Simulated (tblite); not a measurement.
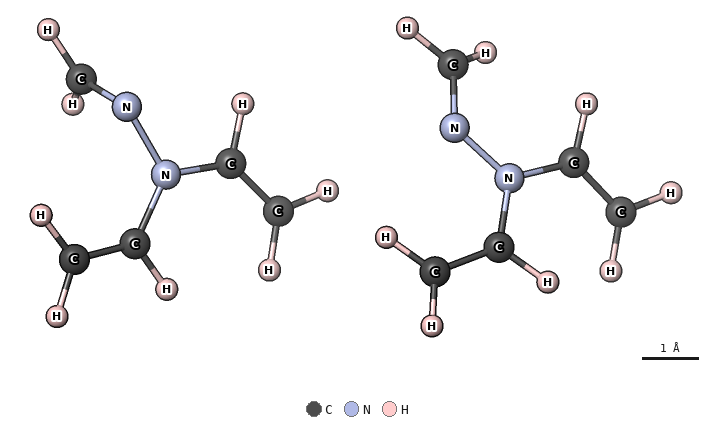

Two geometries of C$_{5}$H$_{8}$N$_{2}$ (charge −1, multiplicity 2), drawn at one scale. One is the start of a relaxation, the other its converged end. Style: ball-and-stick. Shown at a tilt.

All numbers below come from GFN2-xTB geometry optimisation, gas phase (tblite 0.8.0). 

> Which of the two is the end point?

The right one is the relaxed one. Over 129 geometry steps the energy falls by 34.8 kJ/mol. The largest move after the best rigid fit is that of an H atom, 1.37 Å. By element the largest moves are H 1.37 Å, N 0.72 Å, C 0.38 Å. Some distances before and after: N–N 1.497 → 1.361 Å, C–C 1.340 → 1.367 Å, C–N 1.396 → 1.377 Å, C–H 1.099 → 1.083 Å. Among the angles between lasting bonds that change: C–N–N 111.1° → 119.8°, N–N–C 116.8° → 123.9°, N–C–H 121.8° → 115.3°. Groups turn about N–N by about 70°, C–N by about 20°. The run took 0.58 s on 1 thread of Arm Neoverse V2 (shared host).
